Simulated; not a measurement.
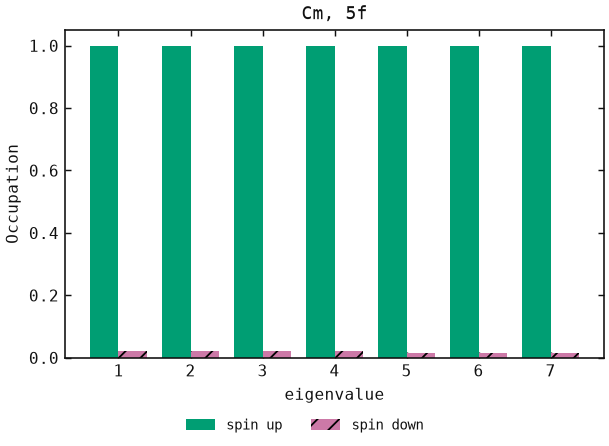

Eigenvalues of the local occupation matrix of the f shell (Löwdin-orthogonalised atomic projectors).

The material is CmPd3, space group Pm-3m, 4 atoms in the cell, AuCu3 type.

Method: DFT r2SCAN + D3(BJ) with three-body term+U, scalar-relativistic, plane waves, PAW, Ueff = 2 eV on Cm f, spin-polarised, 8×8×8 k mesh, Gaussian smearing of 0.05 eV.

> How many states of the shell are filled, counting eigenvalues over 0.6?

Counting eigenvalues over 0.6 as filled, Cm has 7 filled f states (f⁷), 7 up and 0 down; the eigenvalues sum to 7.1.

The run may have settled in a state above the lowest, so this need not be the ground state. Spin-orbit coupling is left out, which matters for Cm.

Timing: the run behind this (4 atoms in its input) took 19 s on 4 threads of Arm Neoverse V1, with a peak memory of 0.78 GiB. The host was shared, so the time is rough. The program was a development build.
